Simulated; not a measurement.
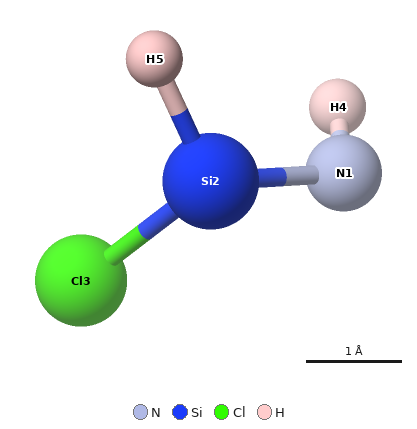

*The input geometry (ball-and-stick view, seen at a tilt; atoms are numbered from 1 in the order of the input).*

**Geometry relaxation of SiNH$_{2}$Cl**

The run: geometry relaxation of SiNH$_{2}$Cl. Method and program: B3LYP/def2-SVP, RKS.

Figures and captions count atoms from 1; the log counts them from 0 in places.

### Input file
```yaml
crystal:
  periodic: [false, false, false]
  atoms:
    - symbol: "N"
      position_ang: [-0.309900, 1.111500, -0.879100]
    - symbol: Si
      position_ang: [-0.073900, -0.114300, 0.330400]
    - symbol: Cl
      position_ang: [-1.390000, -1.593900, -0.221000]
    - symbol: H
      position_ang: [-1.151500, 1.677300, -0.756300]
    - symbol: H
      position_ang: [-0.348600, 0.280200, 1.724700]
basis:
  gaussian:
    orbitals: def2-SVP
hamiltonian:
  xc: {name: B3LYP}
relax: {}
```

Run on 1 thread of Intel Xeon (Granite Rapids), 32 GiB of memory available, shared host.

Run as:
```bash
dft run molecule.yaml --threads 1 --pin off --max-ram 3480MiB --events-out events.jsonl --progress --plain --runs-dir runs
```

### Log
```
The last accepted step is kept in runs//last_step.txt (removed where the run ends without a failure and the disk answers)
Functional definition: B3LYP
  name "B3LYP"
  parameter a0 = 0.2
  parameter ax = 0.72
  parameter ac = 0.81
  exchange = (1 - a0 - ax)*slater_x + ax*b88_x + a0*exact_x
  correlation = (1 - ac)*vwn_rpa_c + ac*lyp_c
615 factors; integrals over basis functions are off by at most 1.8e-4 eV
mean field evaluation 1: about -21902.0629 eV, gradient 6.9e1 eV
mean field evaluation 2: about -21796.6541 eV, gradient 1.5e2 eV
mean field evaluation 4: about -21913.3122 eV, gradient 1.2e1 eV
mean field evaluation 8: about -21913.7360 eV, gradient 4.3e-1 eV
mean field evaluation 16: about -21913.7415 eV, gradient 3.7e-4 eV
mean field -21913.74148679 eV, -805.3151459721 hartree, gradient 6.5e-6 eV, S^2 0.000000; 0 other end points of the search recorded, 0 dependent functions left out
the calculation of the forces begins
reference -21913.74169118 eV, -805.3151534834 hartree; 20, 20 occupied and 40, 40 virtual orbitals, 615 factors
relax step   1: F+E_penalty+E_count = -21913.74148679 eV  Δ(F+E_penalty+E_count) = +0.000e0 eV  max|allowed force component| = 4.350e0 eV/Å  Δτ_max = 0.0000 Å  (31 SCF iters, accepted)
these checks for a lower state are left out or cut short: starts, cluster_reference, orbital_swaps, neighbouring_geometries, increment
615 factors; integrals over basis functions are off by at most 2.4e-4 eV
mean field -21914.86469549 eV, -805.3564231306 hartree, gradient 3.4e-5 eV, S^2 0.000000; 0 other end points of the search recorded, 0 dependent functions left out
the calculation of the forces begins
reference -21914.86490135 eV, -805.3564306955 hartree; 20, 20 occupied and 40, 40 virtual orbitals, 615 factors
relax step   2: F+E_penalty+E_count = -21914.86469549 eV  Δ(F+E_penalty+E_count) = -1.123e0 eV  max|allowed force component| = 2.070e0 eV/Å  Δτ_max = 0.1949 Å  (31 SCF iters, accepted)
these checks for a lower state are left out or cut short: starts, cluster_reference, orbital_swaps, neighbouring_geometries, increment
615 factors; integrals over basis functions are off by at most 2.9e-4 eV
mean field evaluation 32: about -21915.5706 eV, gradient 7.6e-3 eV
mean field -21915.57063825 eV, -805.3823660485 hartree, gradient 8.9e-6 eV, S^2 0.000000; 0 other end points of the search recorded, 0 dependent functions left out
the calculation of the forces begins
reference -21915.57084085 eV, -805.3823734939 hartree; 20, 20 occupied and 40, 40 virtual orbitals, 615 factors
relax step   3: F+E_penalty+E_count = -21915.57063825 eV  Δ(F+E_penalty+E_count) = -7.059e-1 eV  max|allowed force component| = 1.644e0 eV/Å  Δτ_max = 0.1916 Å  (31 SCF iters, accepted)
these checks for a lower state are left out or cut short: starts, cluster_reference, orbital_swaps, neighbouring_geometries, increment
615 factors; integrals over basis functions are off by at most 3.6e-4 eV
mean field -21915.91631683 eV, -805.3950695019 hartree, gradient 9.5e-6 eV, S^2 0.000000; 0 other end points of the search recorded, 0 dependent functions left out
the calculation of the forces begins
reference -21915.91652122 eV, -805.3950770130 hartree; 20, 20 occupied and 40, 40 virtual orbitals, 615 factors
relax step   4: F+E_penalty+E_count = -21915.91631683 eV  Δ(F+E_penalty+E_count) = -3.457e-1 eV  max|allowed force component| = 2.596e0 eV/Å  Δτ_max = 0.1960 Å  (29 SCF iters, accepted)
these checks for a lower state are left out or cut short: starts, cluster_reference, orbital_swaps, neighbouring_geometries, increment
615 factors; integrals over basis functions are off by at most 4.8e-4 eV
mean field -21916.20775211 eV, -805.4057795508 hartree, gradient 1.1e-5 eV, S^2 0.000000; 0 other end points of the search recorded, 0 dependent functions left out
the calculation of the forces begins
reference -21916.20795714 eV, -805.4057870855 hartree; 20, 20 occupied and 40, 40 virtual orbitals, 615 factors
relax step   5: F+E_penalty+E_count = -21916.20775211 eV  Δ(F+E_penalty+E_count) = -2.914e-1 eV  max|allowed force component| = 8.997e-1 eV/Å  Δτ_max = 0.2000 Å  (29 SCF iters, accepted)
these checks for a lower state are left out or cut short: starts, cluster_reference, orbital_swaps, neighbouring_geometries, increment
615 factors; integrals over basis functions are off by at most 4.9e-4 eV
mean field -21916.22434342 eV, -805.4063892703 hartree, gradient 2.1e-5 eV, S^2 0.000000; 0 other end points of the search recorded, 0 dependent functions left out
the calculation of the forces begins
reference -21916.22454712 eV, -805.4063967562 hartree; 20, 20 occupied and 40, 40 virtual orbitals, 615 factors
relax step   6: F+E_penalty+E_count = -21916.22434342 eV  Δ(F+E_penalty+E_count) = -1.659e-2 eV  max|allowed force component| = 2.939e-1 eV/Å  Δτ_max = 0.0483 Å  (28 SCF iters, accepted)
these checks for a lower state are left out or cut short: starts, cluster_reference, orbital_swaps, neighbouring_geometries, increment
615 factors; integrals over basis functions are off by at most 4.8e-4 eV
mean field -21916.22286043 eV, -805.4063347713 hartree, gradient 8.4e-5 eV, S^2 0.000000; 0 other end points of the search recorded, 0 dependent functions left out
the calculation of the forces begins
reference -21916.22306444 eV, -805.4063422685 hartree; 20, 20 occupied and 40, 40 virtual orbitals, 615 factors
relax step   7: F+E_penalty+E_count = -21916.22286043 eV  Δ(F+E_penalty+E_count) = +1.483e-3 eV  max|allowed force component| = 1.303e-1 eV/Å  Δτ_max = 0.0508 Å  (25 SCF iters, rejected (line search))
these checks for a lower state are left out or cut short: starts, cluster_reference, orbital_swaps, neighbouring_geometries, increment
615 factors; integrals over basis functions are off by at most 4.9e-4 eV
mean field evaluation 64: about -21916.2286 eV, gradient 2.7e-5 eV
mean field -21916.22856096 eV, -805.4065442620 hartree, gradient 7.3e-5 eV, S^2 0.000000; 0 other end points of the search recorded, 0 dependent functions left out
the calculation of the forces begins
reference -21916.22876511 eV, -805.4065517643 hartree; 20, 20 occupied and 40, 40 virtual orbitals, 615 factors
relax step   8: F+E_penalty+E_count = -21916.22856096 eV  Δ(F+E_penalty+E_count) = -4.218e-3 eV  max|allowed force component| = 1.645e-2 eV/Å  Δτ_max = 0.0236 Å  (25 SCF iters, accepted)
these checks for a lower state are left out or cut short: starts, cluster_reference, orbital_swaps, neighbouring_geometries, increment
615 factors; integrals over basis functions are off by at most 4.9e-4 eV
mean field -21916.22858553 eV, -805.4065451649 hartree, gradient 8.6e-5 eV, S^2 0.000000; 0 other end points of the search recorded, 0 dependent functions left out
the calculation of the forces begins
reference -21916.22878971 eV, -805.4065526686 hartree; 20, 20 occupied and 40, 40 virtual orbitals, 615 factors
relax step   9: F+E_penalty+E_count = -21916.22858553 eV  Δ(F+E_penalty+E_count) = -2.457e-5 eV  max|allowed force component| = 4.897e-3 eV/Å  Δτ_max = 0.0032 Å  (20 SCF iters, accepted)
```

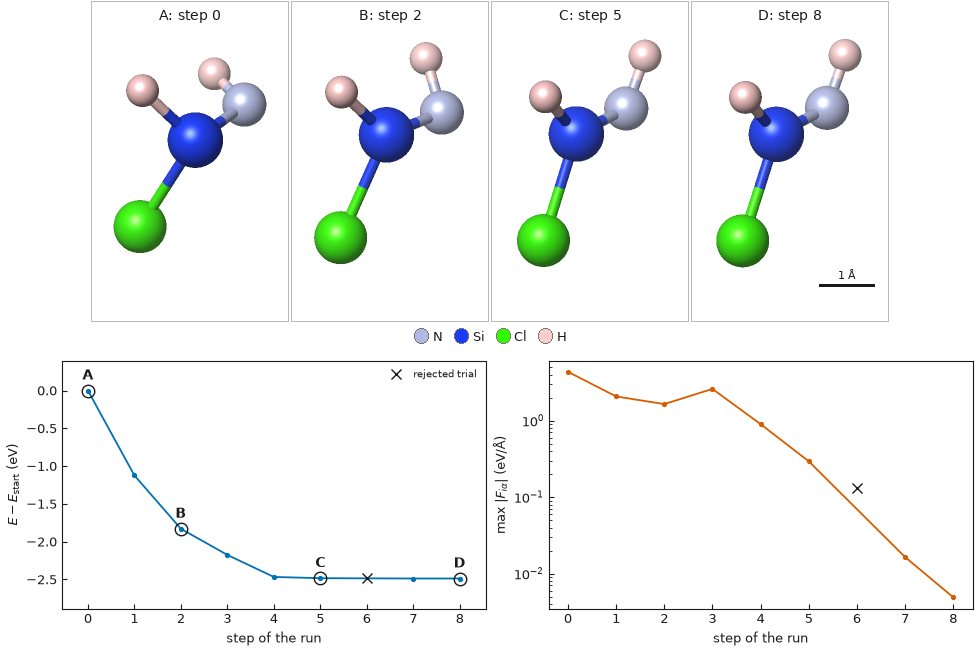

*Frames of the relaxation (ball-and-stick view, seen at a tilt) above the curves, on which the letters mark them (the first geometry is step 0 here and step 1 in the log).*

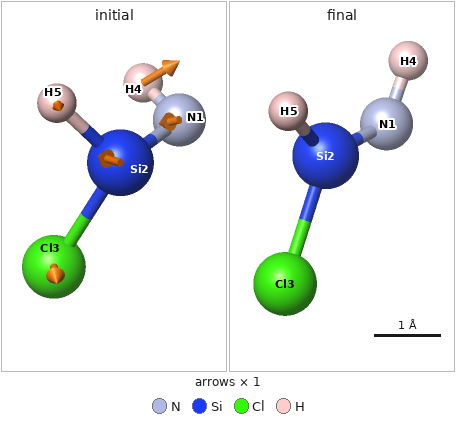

*Before (left) and after (right) the relaxation, at one scale (ball-and-stick view, seen at a tilt). The orange arrows give the displacements, at true length.*

H4 moves most after the best rigid fit: 0.71 Å. Largest moves by element: H 0.71 Å, Si 0.58 Å, Cl 0.49 Å, N 0.45 Å. Among the contacts that change: N1–Si2 1.738 → 1.595 Å, Si2–H5 1.475 → 1.485 Å, Si2–Cl3 2.056 → 2.047 Å. Among the angles that change: N1–Si2–H5 116.4° → 133.5°, N1–Si2–Cl3 103.5° → 118.9°, Si2–N1–H4 114.8° → 121.5°. The energy falls by 2.487 eV in 8 geometry steps. Largest force component: 4.4 eV/Å at the start, 0.0049 eV/Å at the end. The line search rejected the trial step at point 6 (counted from 0) and went back. (Atoms are counted from 1 in the order of the input.)

```
615 factors; integrals over basis functions are off by at most 4.9e-4 eV
mean field -21916.22858553 eV, -805.4065451649 hartree, gradient 8.6e-5 eV, S^2 0.000000; 1 other end points of the search recorded, 0 dependent functions left out
the calculation of the forces begins
reference -21916.22878971 eV, -805.4065526686 hartree; 20, 20 occupied and 40, 40 virtual orbitals, 615 factors
Total energy: -21916.22878971 eV, -805.4065526686 hartree
Atom 0 at    -0.730870     1.071149    -0.922731 Å, force    -0.000224    -0.004897     0.002688 eV/Å
Atom 1 at    -0.644100     0.024919     0.278424 Å, force     0.000411     0.004416    -0.001711 eV/Å
Atom 2 at    -1.052788    -1.946180    -0.095154 Å, force    -0.000376    -0.002036    -0.000080 eV/Å
Atom 3 at    -0.535601     2.061337    -0.781450 Å, force     0.000501     0.002715     0.000328 eV/Å
Atom 4 at    -0.310541     0.149575     1.719611 Å, force    -0.000312    -0.000197    -0.001225 eV/Å
Dipole moment:     0.126068     0.133233     0.478874 e Å
```

### Trajectory as extended XYZ (Å, eV, eV/Å), 9 frames, from step=1 to step=9
```
5
Properties=species:S:1:pos:R:3:forces:R:3 step=1 energy=-21913.74149
N    -0.3099    1.1115   -0.8791    0.5652  -3.8564   1.3317
Si   -0.0739   -0.1143    0.3304   -2.3120   4.3504  -2.9153
Cl   -1.3900   -1.5939   -0.2210    0.6736  -1.1091   0.1311
H    -1.1515    1.6773   -0.7563    0.7420   1.3011   0.6399
H    -0.3486    0.2802    1.7247    0.3312  -0.6860   0.8126
5
Properties=species:S:1:pos:R:3:forces:R:3 step=2 energy=-21914.86470
N    -0.3755    1.0208   -0.9782   -1.1388  -0.2542   1.6679
Si   -0.2068   -0.0332    0.3155   -2.0705   1.8775  -2.0122
Cl   -1.3192   -1.7069   -0.2083    0.8632  -0.5633   0.4573
H    -1.0390    1.8292   -0.7091    2.0427  -0.6258  -0.2096
H    -0.3335    0.2509    1.7788    0.3033  -0.4342   0.0966
5
Properties=species:S:1:pos:R:3:forces:R:3 step=3 energy=-21915.57064
N    -0.4468    1.0104   -1.0124   -1.2475   1.4102   1.4003
Si   -0.3840    0.0145    0.2793   -1.3208   0.1398  -0.6667
Cl   -1.2374   -1.8417   -0.1608    0.7891   0.1375   0.4272
H    -0.8938    1.9522   -0.6862    1.6440  -1.4343  -0.7143
H    -0.3118    0.2254    1.7788    0.1351  -0.2532  -0.4465
5
Properties=species:S:1:pos:R:3:forces:R:3 step=4 energy=-21915.91632
N    -0.5640    1.0115   -1.0190   -0.6994   2.5957   0.9588
Si   -0.5286    0.0310    0.2541   -0.6239  -0.9257   0.3629
Cl   -1.1522   -1.9387   -0.1166    0.5445   0.6248   0.2885
H    -0.7223    2.0458   -0.6710    0.8344  -2.1747  -0.9734
H    -0.3067    0.2112    1.7512   -0.0556  -0.1201  -0.6367
5
Properties=species:S:1:pos:R:3:forces:R:3 step=5 energy=-21916.20775
N    -0.7082    1.0683   -0.9536    0.0367   0.7497   0.3418
Si   -0.6669    0.0282    0.2658    0.1959   0.0047   0.1956
Cl   -1.0509   -1.9587   -0.0760   -0.0079   0.0984  -0.0509
H    -0.5452    2.0801   -0.7573   -0.0977  -0.8997  -0.1859
H    -0.3027    0.1429    1.7198   -0.1270   0.0468  -0.3005
5
Properties=species:S:1:pos:R:3:forces:R:3 step=6 energy=-21916.22434
N    -0.7417    1.0569   -0.9225    0.0760   0.2939  -0.0330
Si   -0.6372    0.0284    0.2901   -0.0520  -0.0884  -0.0380
Cl   -1.0530   -1.9306   -0.1153   -0.0031  -0.1218   0.0775
H    -0.5330    2.0473   -0.7833   -0.0391  -0.0676  -0.0376
H    -0.3091    0.1588    1.7298    0.0183  -0.0160   0.0311
5
Properties=species:S:1:pos:R:3:forces:R:3 step=7 energy=-21916.22286 accepted=F
N    -0.6912    1.0630   -0.9236   -0.1303  -0.0322  -0.0151
Si   -0.6317    0.0233    0.2826   -0.0234   0.0389   0.0063
Cl   -1.0693   -1.9371   -0.1003    0.0411  -0.0703   0.0099
H    -0.5742    2.0635   -0.7859    0.1227   0.0761   0.0010
H    -0.3074    0.1480    1.7260   -0.0100  -0.0124  -0.0020
5
Properties=species:S:1:pos:R:3:forces:R:3 step=8 energy=-21916.22856
N    -0.7309    1.0706   -0.9214    0.0018   0.0165  -0.0080
Si   -0.6437    0.0252    0.2797    0.0020  -0.0041   0.0144
Cl   -1.0529   -1.9451   -0.0967   -0.0003  -0.0067   0.0041
H    -0.5361    2.0616   -0.7846   -0.0008  -0.0048   0.0024
H    -0.3103    0.1485    1.7217   -0.0027  -0.0008  -0.0128
5
Properties=species:S:1:pos:R:3:forces:R:3 step=9 energy=-21916.22859
N    -0.7309    1.0711   -0.9227   -0.0002  -0.0049   0.0027
Si   -0.6441    0.0249    0.2784    0.0004   0.0044  -0.0017
Cl   -1.0528   -1.9462   -0.0952   -0.0004  -0.0020  -0.0001
H    -0.5356    2.0613   -0.7814    0.0005   0.0027   0.0003
H    -0.3105    0.1496    1.7196   -0.0003  -0.0002  -0.0012
```

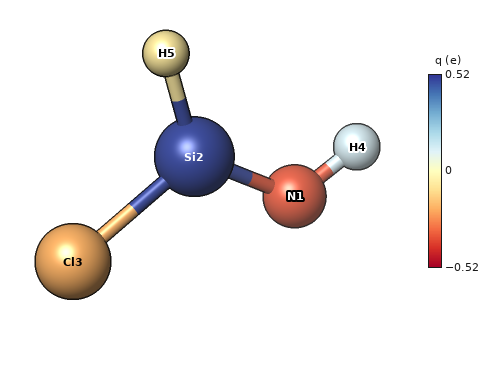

*Mulliken charges, as the colour of each atom (ball-and-stick view, seen at a tilt; atoms are numbered from 1 in the order of the input).*

By element: N −0.35, Si +0.49, Cl −0.20 and H −0.07 to +0.12 e.

### Summary

| quantity | value |
| --- | --- |
| outcome | converged |
| total energy | −805.406553 hartree |
| basis functions | 60 |
| largest force | 0.006 eV/Å |
| SCF solution under orbital rotations | stable |
| dipole moment | 2.46 D |
| wall time | 8.4 s |
| peak memory | 0.14 GiB |
